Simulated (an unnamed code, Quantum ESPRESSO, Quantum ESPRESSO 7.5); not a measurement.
## honeycomb BeS, 1 layer: response to a perpendicular field

How does honeycomb BeS, 1 layer respond to a gate-like field without added charge?

Main program and level: Quantum ESPRESSO 7.5; plane-wave DFT, PBE, GBRV ultrasoft pseudopotentials (geometry and cross-check by the unnamed code with PAW datasets; geometry under PBE).

**1. Starting point**

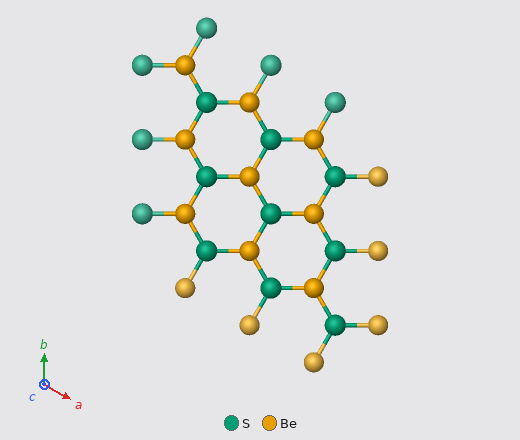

The cell as given, from above (sulfur teal, beryllium orange). 3×3×1 cells are drawn. Some periodic images of atoms are drawn too.

The cell holds 2 atoms: 1 S and 1 Be. Its edges and angles: a = 3.460 Å, b = 3.460 Å, c = 17.000 Å, α = 90.0°, β = 90.0°, γ = 120.0°. It derives from BeS. Vacuum lies along c.

This sheet is a model structure: its symmetry is held, and its stability is not tested here.

**2. Geometry from the unnamed code**

The geometry comes first, from a plane-wave PAW code, so that the later runs on this slab share one structure.

The input, input.yaml:

```yaml
crystal:
  lattice:
    - [3.46, 0.0, 0.0]
    - [-1.73, 2.9964478971, 0.0]
    - [0.0, 0.0, 17.0]
  atoms:
    - { symbol: S, position: [0.6666666667, 0.3333333333, 0.5] }
    - { symbol: Be, position: [0.3333333333, 0.6666666667, 0.5] }
kpoints:
  mp_grid: { grid: [12, 12, 1] }
hamiltonian:
  xc: pbe
scf:
  occupations: { method: fermi_dirac, width: 0.05 }
  convergence: { dr2_threshold: 1.0e-08 }
efield:
  axis: 3
  dipole_correction: true
  ramp_position: 0.97
  ramp_width: 0.04
relax:
  f_tol: 0.01
  cell: { fix: [c, alpha, beta] }
output:
  write_potential: true
  write_density: true
  volumetric_format: npy
```

Launch:

```bash
$ dft run input.yaml --threads 2 --pin off --max-ram 4096MiB --backend cpu --events-out ev --progress --plain --runs-dir out
```

Numbers of over 12 decimals in the logs are rounded to 6 here.

The log of the run:

```text
Warning: relax.cell: scf.convergence.dr2_threshold = 1e-8 eV is looser than the 2e-10 eV advised for a relaxation that steers and ends on the stress (1e-10 eV for each atom of the cell: 2). What an SCF threshold leaves in a stress goes as its square root, and in the free energy as the threshold itself, and one threshold admits the most on a small cell: [figures from the program's tests cut] Set scf.convergence.dr2_threshold to 2e-10 eV or tighter. The threshold is an SCF's pass mark: one that does not reach it within its budget of iterations ends unconverged, or closes short of it on a stop that the run arms, and scf.convergence.dr2_threshold's page says what that costs each kind of run
Engine: dft, aarch64-unknown-linux-gnu
Pseudopotentials: kind: paw
Pseudopotential: S, paw, valence charge 6, recommended cutoff 420 eV (normal), S.paw
Pseudopotential: Be, paw, valence charge 2, recommended cutoff 420 eV (normal), Be.paw
Functional definition: PBE
  parameter kappa = 0.804
  parameter beta = 0.066725
  exchange = pbe_x(kappa = kappa, mu = beta*pi^2/3)
  correlation = pbe_c(beta = beta)
Crystal: 2 atoms, lattice volume = 176.251 Å³
Basis set: ecut = 420 eV, 3423 PW (Γ), exchange–correlation on 48×48×240 points (8 copies of the dense FFT grid, shifted against one another)
Bands: 8, of which v1, the nominal top of the filled ones, is band 4 counted from 1 (3 counted from 0)
Symmetry: 6 space group operations
k-points: 19 of 144 (time reversal used)
Non-local potential: S, projectors of the file, l = 0: 2, l = 1: 2, l = 2: 2
Non-local potential: Be, projectors of the file, l = 0: 2, l = 1: 2, l = 2: 1
PAW form: soft (Blöchl's): semilocal exchange-correlation on the pseudo side does not see the compensation charge
PAW one-centre angular grid: S, 110 points (default); XC on 64 Gauss nodes
PAW one-centre angular grid: Be, 110 points (default); XC on 64 Gauss nodes
Initial density: superposition of atomic densities (neutral atoms: chi_scale 0, normalization atom), corrected by the library's trained network
Initial wavefunctions: pseudopotential atomic-orbital guess
Functional: x = pbe(κ = 0.804, μ = 0.219515), c = pbe(β = 0.066725)
SCF iter   1: F=—  HF=-996.560990 eV  |F-HF|=—  |Δ(HF+E_count)|=         —  Δρ=8.79e-4  dr2=6.51e-3  ethr=1.77e-3  p=-0.000 e·Å  D=-1.77e-4 V/Å  ΔV_dip=0.00 eV  dr2_dipole=3.81e-8  V_vac-E_F(+/−)=3.72/3.72 eV  ⟨swp⟩=8.4  Hψ=1555  notcnv=0
efield: sawtooth ramp at fractional position 0.9700 (set: `efield.ramp_position`, or a place that a band, a saddle search or an elastic batch's reference lends), width 0.0400; the density the first Hamiltonian is built on has a dipole p = -0.000 e·Å; the dipole correction subtracts the counter field D = -1.77e-4 V/Å, which shifts the + side's vacuum level by +0.00 eV against the − side's; the planar-averaged density in the ramp window peaks in size at 2.8e-5 e/Å³
preconditioner: auto → none  [insulator: Δε(μ)=4.430 eV  Ē_g=11.247 eV  σ=0.050 eV  W_gap=1.00  n_scr=8 (ndim 8)  ℏωp=7.9 eV  f_vac=0.729  D(μ)=0.00/eV (n_scr^D=0)  ε∞_Penn≈1.5]
SCF iter   2: F=—  HF=-996.557427 eV  |F-HF|=—  |Δ(HF+E_count)|=   3.56e-3  Δρ=4.31e-4  dr2=9.14e-4  ethr=8.14e-5  p=-0.000 e·Å  D=-3.71e-5 V/Å  ΔV_dip=0.00 eV  dr2_dipole=1.26e-9  V_vac-E_F(+/−)=4.00/3.99 eV  ⟨swp⟩=2.9  Hψ=433  notcnv=0
SCF iter   3: F=—  HF=-996.557035 eV  |F-HF|=—  |Δ(HF+E_count)|=   3.93e-4  Δρ=1.26e-4  dr2=4.14e-5  ethr=1.14e-5  p=-0.000 e·Å  D=-9.72e-5 V/Å  ΔV_dip=0.00 eV  dr2_dipole=4.76e-8  V_vac-E_F(+/−)=4.16/4.16 eV  ⟨swp⟩=2.0  Hψ=249  notcnv=0
SCF iter   4: F=—  HF=-996.557041 eV  |F-HF|=—  |Δ(HF+E_count)|=   6.56e-6  Δρ=6.49e-5  dr2=1.28e-5  ethr=5.17e-7  p=0.000 e·Å  D=1.68e-4 V/Å  ΔV_dip=-0.00 eV  dr2_dipole=1.78e-7  V_vac-E_F(+/−)=4.19/4.19 eV  ⟨swp⟩=2.0  Hψ=298  notcnv=0
SCF iter   5: F=—  HF=-996.557045 eV  |F-HF|=—  |Δ(HF+E_count)|=   3.26e-6  Δρ=1.37e-5  dr2=5.20e-7  ethr=1.59e-7  p=-0.000 e·Å  D=-9.28e-5 V/Å  ΔV_dip=0.00 eV  dr2_dipole=5.30e-8  V_vac-E_F(+/−)=4.19/4.19 eV  ⟨swp⟩=2.0  Hψ=243  notcnv=0
SCF iter   6: F=—  HF=-996.557054 eV  |F-HF|=—  |Δ(HF+E_count)|=   9.25e-6  Δρ=8.24e-6  dr2=4.65e-7  ethr=6.49e-9  p=0.000 e·Å  D=1.08e-4 V/Å  ΔV_dip=-0.00 eV  dr2_dipole=7.44e-8  V_vac-E_F(+/−)=4.19/4.20 eV  ⟨swp⟩=2.2  Hψ=249  notcnv=0
SCF iter   7: F=—  HF=-996.557054 eV  |F-HF|=—  |Δ(HF+E_count)|=   3.87e-7  Δρ=2.67e-6  dr2=3.55e-8  ethr=5.81e-9  p=0.000 e·Å  D=2.85e-5 V/Å  ΔV_dip=-0.00 eV  dr2_dipole=4.99e-9  V_vac-E_F(+/−)=4.19/4.19 eV  ⟨swp⟩=2.6  Hψ=195  notcnv=0
SCF iter   8: F=-996.557054 eV  HF=-996.557054 eV  |F-HF|=2.05e-10  |Δ(HF+E_count)|=   3.21e-8  Δρ=3.97e-7  dr2=7.59e-10  ethr=1.25e-10  p=0.000 e·Å  D=4.13e-6 V/Å  ΔV_dip=-0.00 eV  dr2_dipole=1.07e-10  V_vac-E_F(+/−)=4.19/4.19 eV  ⟨swp⟩=8.7  Hψ=772  notcnv=0
SCF 1 converged in 8 iterations: F = -996.557054 eV  dr2 = 7.59e-10
  greatest PAW one-centre occupation: 0.847 electrons in one spin orbital (limit 2), on the S atom at site 0 (counted from 0), in its partial waves of l = 0
relax step   1: F+E_penalty+E_count = -996.55705442 eV  Δ(F+E_penalty+E_count) = +0.000e0 eV  max|allowed force component| = 8.699e-6 eV/Å  Δτ_max = 0.0000 Å  P = -0.069 GPa  Ω = 176.251 Å³  fix = [c, alpha, beta]  reactions: c -0.000 GPa  (8 SCF iters, accepted)
Crystal: 2 atoms, lattice volume = 175.990 Å³
Initial density: handed on by an earlier stage of this run
Initial wavefunctions: those handed on with the density
iter 1 solved again at ethr=1.52e-7 eV; its pass at ethr=3.10e-3 eV (dr2=1.22e-5 eV) is discarded
SCF iter   1: F=—  HF=-996.557211 eV  |F-HF|=—  |Δ(HF+E_count)|=         —  Δρ=6.98e-5  dr2=1.32e-5  ethr=1.52e-7  p=0.000 e·Å  D=4.13e-6 V/Å  ΔV_dip=-0.00 eV  dr2_dipole=1.24e-10  V_vac-E_F(+/−)=4.20/4.20 eV  ⟨swp⟩=2.4  Hψ=1449  notcnv=0
efield: sawtooth ramp at fractional position 0.9700 (set: `efield.ramp_position`, or a place that a band, a saddle search or an elastic batch's reference lends), width 0.0400; the density the first Hamiltonian is built on has a dipole p = 0.000 e·Å; the dipole correction subtracts the counter field D = 4.13e-6 V/Å, which shifts the + side's vacuum level by -0.00 eV against the − side's; the planar-averaged density in the ramp window peaks in size at 6.4e-8 e/Å³
preconditioner: auto → none  [insulator: Δε(μ)=4.475 eV  Ē_g=11.369 eV  σ=0.050 eV  W_gap=1.00  n_scr=8 (ndim 8)  ℏωp=7.9 eV  f_vac=0.722  D(μ)=0.00/eV (n_scr^D=0)  ε∞_Penn≈1.5]
[...]
Crystal: 2 atoms, lattice volume = 175.676 Å³
Basis set: ecut = 420 eV, 3405 PW (Γ), exchange–correlation on 48×48×240 points (8 copies of the dense FFT grid, shifted against one another)
iter 1 solved again at ethr=2.21e-7 eV; its pass at ethr=3.10e-3 eV (dr2=1.77e-5 eV) is discarded
SCF iter   1: F=—  HF=-996.557275 eV  |F-HF|=—  |Δ(HF+E_count)|=         —  Δρ=8.43e-5  dr2=1.92e-5  ethr=2.21e-7  p=0.000 e·Å  D=4.27e-6 V/Å  ΔV_dip=-0.00 eV  dr2_dipole=1.71e-10  V_vac-E_F(+/−)=4.20/4.20 eV  ⟨swp⟩=2.5  Hψ=1441  notcnv=0
efield: sawtooth ramp at fractional position 0.9700 (set: `efield.ramp_position`, or a place that a band, a saddle search or an elastic batch's reference lends), width 0.0400; the density the first Hamiltonian is built on has a dipole p = 0.000 e·Å; the dipole correction subtracts the counter field D = 4.27e-6 V/Å, which shifts the + side's vacuum level by -0.00 eV against the − side's; the planar-averaged density in the ramp window peaks in size at 6.4e-8 e/Å³
preconditioner: auto → none  [insulator: Δε(μ)=4.475 eV  Ē_g=11.378 eV  σ=0.050 eV  W_gap=1.00  n_scr=8 (ndim 8)  ℏωp=7.9 eV  f_vac=0.722  D(μ)=0.00/eV (n_scr^D=0)  ε∞_Penn≈1.5]
SCF iter   2: F=—  HF=-996.557244 eV  |F-HF|=—  |Δ(HF+E_count)|=   3.12e-5  Δρ=2.72e-5  dr2=1.86e-6  ethr=2.21e-7  p=-0.000 e·Å  D=-5.12e-6 V/Å  ΔV_dip=0.00 eV  dr2_dipole=1.03e-10  V_vac-E_F(+/−)=4.20/4.20 eV  ⟨swp⟩=2.0  Hψ=228  notcnv=0
SCF iter   3: F=—  HF=-996.557247 eV  |F-HF|=—  |Δ(HF+E_count)|=   3.68e-6  Δρ=3.27e-6  dr2=1.64e-8  ethr=2.32e-8  p=0.000 e·Å  D=8.75e-6 V/Å  ΔV_dip=-0.00 eV  dr2_dipole=6.37e-10  V_vac-E_F(+/−)=4.19/4.19 eV  ⟨swp⟩=2.6  Hψ=223  notcnv=0
SCF iter   4: F=—  HF=-996.557247 eV  |F-HF|=—  |Δ(HF+E_count)|=   1.23e-8  Δρ=1.67e-6  dr2=2.16e-8  ethr=1.25e-10  p=-0.000 e·Å  D=-2.44e-5 V/Å  ΔV_dip=0.00 eV  dr2_dipole=3.40e-9  V_vac-E_F(+/−)=4.19/4.19 eV  ⟨swp⟩=9.1  Hψ=807  notcnv=0
SCF iter   5: F=-996.557247 eV  HF=-996.557247 eV  |F-HF|=1.22e-9  |Δ(HF+E_count)|=   5.34e-9  Δρ=4.94e-7  dr2=1.34e-9  ethr=1.25e-10  p=0.000 e·Å  D=3.97e-6 V/Å  ΔV_dip=-0.00 eV  dr2_dipole=1.68e-10  V_vac-E_F(+/−)=4.19/4.19 eV  ⟨swp⟩=6.7  Hψ=825  notcnv=0
SCF 3 converged in 5 iterations: F = -996.557247 eV  dr2 = 1.34e-9
relax step   3: F+E_penalty+E_count = -996.55724743 eV  Δ(F+E_penalty+E_count) = -5.889e-5 eV  max|allowed force component| = 1.468e-6 eV/Å  Δτ_max = 0.0000 Å  P = +0.000 GPa  Ω = 175.676 Å³  energy of the carried Pulay correction = +6.322e-6 eV  fix = [c, alpha, beta]  reactions: c +0.000 GPa  (5 SCF iters, accepted)
Initial wavefunctions: pseudopotential atomic-orbital guess (no wavefunctions were taken with the density)
iter 1 solved again at ethr=1.41e-5 eV; its pass at ethr=3.10e-3 eV (dr2=1.13e-3 eV) is discarded
SCF iter   1: F=—  HF=-996.557275 eV  |F-HF|=—  |Δ(HF+E_count)|=         —  Δρ=2.40e-6  dr2=6.85e-9  ethr=1.41e-5  p=0.000 e·Å  D=3.97e-6 V/Å  ΔV_dip=-0.00 eV  dr2_dipole=1.60e-10  V_vac-E_F(+/−)=4.19/4.19 eV  ⟨swp⟩=2.4  Hψ=1950  notcnv=0
efield: sawtooth ramp at fractional position 0.9700 (set: `efield.ramp_position`, or a place that a band, a saddle search or an elastic batch's reference lends), width 0.0400; the density the first Hamiltonian is built on has a dipole p = 0.000 e·Å; the dipole correction subtracts the counter field D = 3.97e-6 V/Å, which shifts the + side's vacuum level by -0.00 eV against the − side's; the planar-averaged density in the ramp window peaks in size at 6.4e-8 e/Å³
eigensolver tolerance schedule: the retry pair's looser diagonalisation over-reported the residual by 164853.18 of it (diagonalisation noise at an unbounded share of the residual, at the tolerance the schedule requests for it); recorded, not acted on — ethr = c·dr2/N_el stays at c = 1.0e-1
preconditioner: auto → none  [insulator: Δε(μ)=4.476 eV  Ē_g=11.374 eV  σ=0.050 eV  W_gap=1.00  n_scr=8 (ndim 8)  ℏωp=7.9 eV  f_vac=0.722  D(μ)=0.00/eV (n_scr^D=0)  ε∞_Penn≈1.5]
SCF iter   2: F=—  HF=-996.557242 eV  |F-HF|=—  |Δ(HF+E_count)|=   3.29e-5  Δρ=1.34e-6  dr2=3.11e-9  ethr=8.56e-11  p=-0.000 e·Å  D=-5.10e-6 V/Å  ΔV_dip=0.00 eV  dr2_dipole=9.43e-11  V_vac-E_F(+/−)=4.19/4.19 eV  ⟨swp⟩=13.4  Hψ=1365  notcnv=0
SCF iter   3: F=-996.557242 eV  HF=-996.557242 eV  |F-HF|=1.01e-10  |Δ(HF+E_count)|=  6.77e-10  Δρ=7.59e-7  dr2=6.18e-10  ethr=3.89e-11  p=-0.000 e·Å  D=-1.03e-6 V/Å  ΔV_dip=0.00 eV  dr2_dipole=2.42e-13  V_vac-E_F(+/−)=4.19/4.19 eV  ⟨swp⟩=5.9  Hψ=782  notcnv=0
SCF 4 converged in 3 iterations: F = -996.557242 eV  dr2 = 6.18e-10
relax step   4: F+E_penalty+E_count = -996.55724228 eV  Δ(F+E_penalty+E_count) = +5.141e-6 eV  max|allowed force component| = 8.950e-6 eV/Å  Δτ_max = 0.0000 Å  P = +0.000 GPa  Ω = 175.676 Å³  fix = [c, alpha, beta]  reactions: c -0.000 GPa  stress off target by 2.89e-4 GPa on what of the cell is left free  SCF on the basis re-selected at this cell (its energy is not comparable with the rows above)  (3 SCF iters)
basis re-selected at this cell: Δ(F+E_penalty+E_count) = +5.141e-6 eV, ΔP = -0.000 GPa vs the last step (what re-selecting the basis moved, of the pressure what is left beyond the Pulay correction that the steps carried, after the strain that the cell walked since its last selection, with what the two solves' SCF thresholds leave and, on support functions, any second-order correction that the steps lacked; it is no m [...]
SCF converged after 3 iterations
Free energy (F): -996.557242 eV
Harris-Foulkes:  -996.557242 eV  (|F-HF|=1.01e-10)
Internal energy: -996.557242 eV  (E = F + TS)
E sigma→0 (E₀):  -996.557242 eV
Fermi energy:    -2.365808 eV
Dipole field:    D = -0.000002 V/Å  (p = -0.000002 e·Å, saw-weighted, corrected)
Work function:   Φ+ = 4.1942 eV   Φ− = 4.1942 eV
Levels:          The Fermi level and band energies are counted from a zero that moves with the ramp; work functions are not
--- Per-component energies (eV) ---
  E_band       = -72.010784
  E_kinetic    = 126.800832
  E_local      = -1372.890811  (includes V_loc(G=0)·N_el)
  E_nonlocal   = 33.017636
  E_hartree    = 627.478003
  E_xc         = -116.329959
  E_vxc        = -107.410668  (∫ρ·V_xc dr)
  E_paw        = -660.017165  (= ΣΔE_a)
  E_vpaw       = -6.483827  (= ΣTr[D̂ρ^β])
  E_aug_tail   = 0.000001  (compensation charges beyond the density's cutoff)
  E_efield     = 0.000000  (sawtooth field / dipole correction)
  E_vefield    = 0.000002  (∫n·V_field dr)
  E_ewald      = 365.384220
  E_smearing   = -0.000000  (= −TS)
  E_closure    = 0.000000  (closes the sum)
  Σ components = -996.557242   (vs F -996.557242, Δ=0.00e0)
--- Forces (eV/Å), atoms counted from 1 ---
  atom   1  S      0.00000000    -0.00000000    -0.00000849
  atom   2  Be     0.00000000    -0.00000000     0.00000941
  max |Σ_I F_I| component: 9.26e-7 eV/Å
--- Stress (GPa, compression-positive) ---
        0.000289       0.000000       0.000000
        0.000000       0.000289      -0.000000
        0.000000      -0.000000      -0.000019
  P = ⅓ Tr σ = 0.0002 GPa (0.002 kbar)
--- Band table (eV; the first three rows and the last of 19) ---
  k-point 0: bands = ["-16.7550", "-6.6470", "-5.1508", "-5.1508", "0.3913", "1.6312", "1.9375", "1.9724"]
  k-point 1: bands = ["-16.6998", "-6.5647", "-5.5088", "-5.2786", "0.5528", "1.7248", "1.8041", "2.1744"]
  k-point 2: bands = ["-16.5415", "-6.3594", "-6.3244", "-5.5915", "0.8868", "1.7048", "1.9537", "2.5712"]
  k-point 18: bands = ["-15.5655", "-8.4242", "-8.2795", "-4.5947", "0.0139", "3.4885", "4.8247", "5.0997"]
--- Relaxed structure (3 steps of the walk, 3 accepted, 1 SCFs on fresh bases) ---
  F+E_penalty+E_count = -996.55724228 eV   max|allowed force component| = 8.950e-6 eV/Å   (the final SCF, on the basis selected at the relaxed cell)
  cell:  # Å, volume = 175.6763 Å³
    - [3.454354, -2.0895724271439263e-19, 0]
    - [-1.727177, 2.991558, 0]
    - [0, 0, 17.0]
  atoms:
    - { symbol: S, position: [0.666667, 0.333333, 0.500000] }
    - { symbol: Be, position: [0.333333, 0.666667, 0.500000] }
```

Elapsed: 6.3 s, on 2 threads of Arm Neoverse V1, shared host; peak memory 0.39 GiB.

Step by step:

| step | energy less that of the first step (eV) | largest force component (eV/Å) | pressure (GPa) | volume (Å³) |
| --- | --- | --- | --- | --- |
| 1 | 0.0000 | 0.0000 | -0.07 | 176.25 |
| 2 | -0.0001 | 0.0000 | -0.04 | 175.99 |
| 3 | -0.0002 | 0.0000 | 0.00 | 175.68 |
| 4* | -0.0002 | 0.0000 | 0.00 | 175.68 |

Relaxation steps marked * repeat the geometry before them on a plane-wave basis chosen anew for their cell, so energy and pressure can jump there.

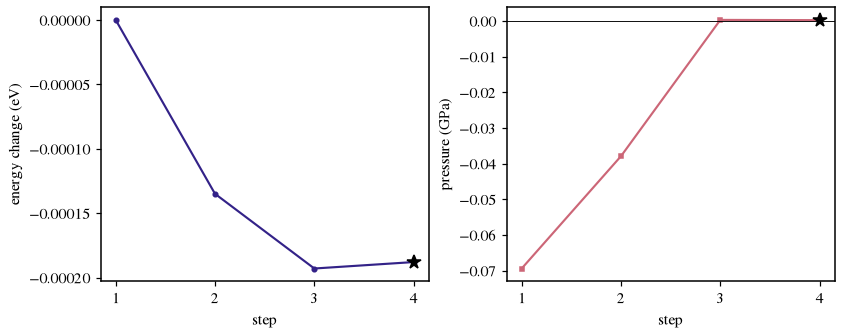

Energy and pressure along the relaxation. Stars mark steps on a basis chosen anew.

| cell as run | before | after | change |
| --- | --- | --- | --- |
| a (Å) | 3.460 | 3.454 | -0.2 % |
| b (Å) | 3.460 | 3.454 | -0.2 % |

The relaxed structure:

```xyz
2
Lattice="3.4544 0.0000 0.0000 -1.7272 2.9916 0.0000 0.0000 0.0000 17.0000" Properties=species:S:1:pos:R:3
S     1.7272    0.9972    8.5000
Be    0.0000    1.9944    8.5000
```

This step gave:

```
free energy                                                      : -996.5572 eV
Fermi energy                                                     : -2.366 eV
gap by band count                                                : 4.476 eV
symmetry operations                                              : 6
dipole along the normal                                          : -1.68e-6 e·Å
vacuum level at the upper face over a Fermi level inside the gap : 4.194 eV
vacuum level at the lower face over a Fermi level inside the gap : 4.194 eV
```

(Continued in part 2 of 5.)

[Logs are printed without paths, hosts, clocks, repeated set-up lines and the standing remarks that a program may print on its own settings, such as how far it seeks lower states.]

[Hosts, paths, dates, database ids (printed as entryN), source tags and the programs' standing remarks are cut or masked in the printed files.]

[Maps of the electrostatic potential energy from the unnamed code leave out the sawtooth potential of an applied field or a dipole correction, so their vacuum need not be flat; planar profiles and work functions include it.]
